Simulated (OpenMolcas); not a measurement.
Excited-state calculation, with input and output: O2 (part 1 of 3)

- system: O2, multiplicity 3
- method: CASPT2/ANO-L-VDZP (OpenMolcas 26.06)

The geometry comes from this level: PBE0-D4/def2-TZVP.

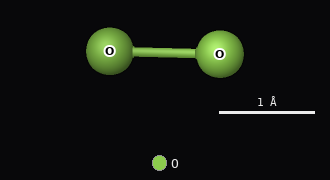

The structure (ball-and-stick view, seen at an oblique angle). Bond lengths as drawn: O–O 1.19 Å.

### Input
```
>>> EXPORT MOLCAS_PRINT=2

&gateway
 xbas
 O.ANO-L-VDZP
 End of Basis
 zmat
 O1
 O2 1 1.192806
 End of ZMAT

&seward

&rasscf
 fileorb
 $CurrDir/step2.RasOrb
 spin
 3
 nactel
 8 0 0
 inactive
 4
 ras2
 6
 ciroot
 3 3 1
 orblisting
 Nothing
 orbappear
 Compact

&caspt2
 xmultistate
 all
 dwms
 10
 dwtype
 3
 ipea
 0.15

&rassi
 nrofjobiphs
 1 all
 iphnames
 JOBMIX
 ejob
```

Launch command:
```bash
export MOLCAS_MEM=1860
pymolcas step13.inp > step13.log
```

### Output
```
--- Start Module: gateway ---

                                              &GATEWAY

                       available to each process: 1.9 GB of memory, 1 thread

++    Symmetry information:
      ---------------------

                    Character Table for C1

                             E
                    a        1  x, y, xy, Rz, z, xz, Ry, yz, Rx, I
--

++    Basis set information:
      ----------------------

      Basis set label: O.ANO-L...3S2P1D.

      Electronic valence basis set:
      ------------------
      Associated Effective Charge   8.000000 au
      Associated Actual Charge      8.000000 au
      Nuclear Model: Point charge

      Shell  nPrim  nBasis  Cartesian Spherical Contaminant
         s      14       3        X
         p       9       2        X
         d       4       1                 X
--

++    Molecular structure info:
      -------------------------

                    ************************************************
                    **** Cartesian Coordinates / bohr, angstrom ****
                    ************************************************

     Center  Label                x              y              z                     x              y              z
        1      O1               0.000000       0.000000       0.000000              0.000000       0.000000       0.000000
        2      O2               0.000000       0.000000       2.254077              0.000000       0.000000       1.192806
--

            Nuclear Potential Energy             28.39300060 au

--- Stop Module: gateway /rc=_RC_ALL_IS_WELL_ ---

--- Start Module: seward ---

                                              &SEWARD

                       available to each process: 1.9 GB of memory, 1 thread

               SEWARD will generate:
                  Multipole Moment integrals up to order  2
                  Kinetic Energy integrals
                  Nuclear Attraction integrals (point charge)
                  One-Electron Hamiltonian integrals
                  Velocity integrals
                  Orbital angular momentum around (  0.0000   0.0000   1.1270 )
                  Velocity quadrupole around (  0.0000   0.0000   1.1270 )
                  Two-Electron Repulsion integrals

                   Integrals are discarded if absolute value <: 1.00E-14
                   Integral cutoff threshold is set to       <: 1.00E-16

            Nuclear Potential Energy             28.39300060 au

      Basis set specifications :
      Symmetry species         a
      Basis functions           28

--- Stop Module: seward /rc=_RC_ALL_IS_WELL_ ---
--- Module seward spent 1 second ---

--- Start Module: rasscf ---

                                              &RASSCF

                       available to each process: 1.9 GB of memory, 1 thread

      Header of the ONEINT file:
      --------------------------

      OrdInt status: non-squared

      Cartesian coordinates in angstrom:
      -----------------------------------------------------
      No.  Label        X            Y            Z
      -----------------------------------------------------
       1   O1         0.00000000   0.00000000   0.00000000
       2   O2         0.00000000   0.00000000   1.19280600
      -----------------------------------------------------
      Nuclear repulsion energy =   28.39300060

++    Wave function specifications:
      -----------------------------

      Number of closed shell electrons           8
      Number of electrons in active shells       8
      Max number of holes in RAS1 space          0
      Max nr of electrons in RAS3 space          0
      Number of inactive orbitals                4
      Number of active orbitals                  6
      Number of secondary orbitals              18
      Spin quantum number                      1.0
      State symmetry                             1
--

++    Orbital specifications:
      -----------------------

      Symmetry species                           1
                                                 a
      Frozen orbitals                            0
      Inactive orbitals                          4
      Active orbitals                            6
      RAS1 orbitals                              0
      RAS2 orbitals                              6
      RAS3 orbitals                              0
      Secondary orbitals                        18
      Deleted orbitals                           0
      Number of basis functions                 28
--

++    CI expansion specifications:
      ----------------------------

      Number of CSFs                           105
      Number of determinants                   120
      Number of root(s) required                 3
      Root chosen for geometry opt.              3
      CI roots used                              1     2     3
      weights                                0.333 0.333 0.333
      highest root included in the CI            3
      max. size of the explicit Hamiltonian    105
--

++    Optimization specifications:
      ----------------------------

      RASSCF algorithm: Conventional
      Maximum number of macro iterations       200
      Maximum number of SX iterations          100
      Threshold for RASSCF energy            1.000E-08
      Threshold for max MO rotation          1.000E-01
      Threshold for max BLB element          1.000E-04
      Level shift parameter                  5.000E-01
      Make Quasi-Newton update
--

      The MO-coefficients are taken from the file:
      step2.RasOrb
      Title: RASSCF average (pseudo-natural) orbitals

      Total molecular charge    0.00

      ************************************************************************************************************************
      *                                            Wave function control section                                             *
      ************************************************************************************************************************

                                         RASSCF iterations: Energy and convergence statistics
                                         ----------------------------------------------------

          iter iter root      energy       change     param      element    value   shift minimum  type update hh:mm:ss
 Nr of preliminary CI iterations:   1
        1   1    3    0  -149.59383331    0.00E+00   2.16E-06    7  14 1 -2.15E-06   0.00   0.00    SX    NO    0:00:00
        2   1    3    0  -149.59383331   -5.17E-12   6.95E-07    7  14 1 -5.57E-07   0.00   0.00    SX    NO    0:00:00
        3   1    2    0  -149.59383331   -4.55E-13   2.43E-07    7  14 1 -1.78E-07   0.00   0.00    SX    NO    0:00:00
        4   1    1    0  -149.59383331    0.00E+00   0.00E+00    3  14 1 -4.74E-08   0.00   0.00    SX    NO    0:00:00
      Convergence after  4 iterations
        5   1    1    0  -149.59383331   -8.53E-14   0.00E+00    3  14 1 -4.75E-08   0.00   0.00    SX    NO    0:00:00

      ************************************************************************************************************************
                                                      Wave function printout:
                       occupation of active orbitals, and spin coupling of open shells (u,d: Spin up or down)
      ************************************************************************************************************************

      Note: transformation to natural orbitals
      has been made, which may change the order of the CSFs.

      printout of CI-coefficients larger than  0.05 for root  1
      energy=    -149.745886
      conf/sym  111111     Coeff  Weight
             1  222uu0  -0.97234 0.94545
            33  220uu2   0.08259 0.00682
            35  2udu2u  -0.06573 0.00432
            37  u2d2uu   0.06573 0.00432
            53  2uuu2d   0.07432 0.00552
            61  u2u2ud  -0.07432 0.00552
            67  uu2220   0.15991 0.02557

      printout of CI-coefficients larger than  0.05 for root  2
      energy=    -149.517807
      conf/sym  111111     Coeff  Weight
            13  2u22u0  -0.25927 0.06722
            14  2u2u20   0.65223 0.42541
            22  u222u0   0.65223 0.42541
            23  u22u20   0.25927 0.06722
            78  2u0u22   0.06954 0.00484
            80  u202u2   0.06954 0.00484

      printout of CI-coefficients larger than  0.05 for root  3
      energy=    -149.517807
      conf/sym  111111     Coeff  Weight
            13  2u22u0   0.65223 0.42541
            14  2u2u20   0.25927 0.06722
            22  u222u0   0.25927 0.06722
            23  u22u20  -0.65223 0.42541
            77  2u02u2   0.06954 0.00484
            81  u20u22  -0.06954 0.00484

      Natural orbitals and occupation numbers for root  1
      sym 1:   1.962474   1.962474   1.963677   1.036911   1.036911   0.037553

      Natural orbitals and occupation numbers for root  2
      sym 1:   1.500735   1.500735   1.974741   1.498577   1.498577   0.026635

      Natural orbitals and occupation numbers for root  3
      sym 1:   1.500735   1.500735   1.974741   1.498577   1.498577   0.026635

      ************************************************************************************************************************
      *                                                    Final results                                                     *
      ************************************************************************************************************************

++    Final optimization conditions:
      ------------------------------

      Average CI energy                            -149.59383331
      RASSCF energy for state  3                   -149.51780676
      Super-CI energy                                 0.00000000
      RASSCF energy change                           -0.00000000
      Max change in MO coefficients               0.000E+00
      Max non-diagonal density matrix element     0.000E+00
      Maximum BLB matrix element                 -4.752E-08
      (orbital pair   3,  14 in symmetry   1)
      Norm of electronic gradient            3.475E-02
--

      Final state energy(ies):
      ------------------------

::    RASSCF root number  1 Total energy:   -149.74588641
::    RASSCF root number  2 Total energy:   -149.51780676
::    RASSCF root number  3 Total energy:   -149.51780676
      Von Neumann Entropy (Root   1) =  1.16996

      Mulliken population analysis for root number:  1
      -----------------------------------------------

++    Molecular charges:
      ------------------

      Mulliken charges per centre
      ---------------------------

                O1      O2
      Total    8.0000  8.0000

      N-E      0.0000 -0.0000

      Total electronic charge=   16.000000

      Total            charge=   -0.000000
--

      Expectation values of various properties for root number:  1
      -----------------------------------------------------------

++    Molecular properties:
      ---------------------

      Charge (e):
                      =   -0.0000
      Dipole Moment (debye):
      Origin of the operator (angstrom)=    0.0000    0.0000    0.5964
                   X=  1.2964E-14               Y= -2.5912E-14               Z=  1.2892E-08           Total=  1.2892E-08
      Quadrupole Moment (debye*angstrom):
      Origin of the operator (angstrom)=    0.0000    0.0000    0.5964
                  XX= -1.0150E+01              XY= -1.5958E-13              XZ=  2.1554E-15              YY= -1.0150E+01
                  YZ= -2.4499E-15              ZZ= -1.0589E+01
      In traceless form (debye*angstrom)
                  XX=  2.1920E-01              XY= -2.3936E-13              XZ=  3.2330E-15              YY=  2.1920E-01
                  YZ= -3.6749E-15              ZZ= -4.3841E-01
--

      Mulliken spin population analysis for root number:  1
      ---------------------------------------------------

++    Molecular charges:
      ------------------

      Mulliken spin population per centre
      ---------------------------

                O1      O2
      Total    1.0000  1.0000

      Total electronic spin=    2.000000
--

      LoProp population analysis for root number:  1
      -----------------------------------------------

++    LoProp analysis:
      ----------------

++    Static properties:
      ------------------

      LoProp Charges per center

                   O1       O2
      Nuclear      8.0000   8.0000
      Electronic  -8.0000  -8.0000

      Total       -0.0000   0.0000
--

      Natural Bond Order analysis for root number:  1

++    Natural Bond Order analysis
      ---------------------------
      Based on LoProp computed density
      -------------------------------------------------------------------------------------
      Atom A       Atom B       Bond Order
        O1           O2             0.760
      -------------------------------------------------------------------------------------
      NBO located      1.520 electrons involved in    1 bonds.
      NBO located      0.998 non-bonded electrons on atom O1
      NBO located      0.998 non-bonded electrons on atom O2
      The remaining    4.472 electrons are to be considered as diffuse
--

--

      Von Neumann Entropy (Root   2) =  1.34690

      Mulliken population analysis for root number:  2
      -----------------------------------------------

++    Molecular charges:
      ------------------

      Mulliken charges per centre
      ---------------------------

                O1      O2
      Total    8.0000  8.0000

      N-E      0.0000 -0.0000

      Total electronic charge=   16.000000

      Total            charge=   -0.000000
--

      Expectation values of various properties for root number:  2
      -----------------------------------------------------------
```

Timing: the OpenMolcas run behind this (2 atoms in its input) took 4.5 s on one thread of Intel Xeon Platinum 8259CL (Skylake/Cascade Lake). The host was shared, so the time is rough.
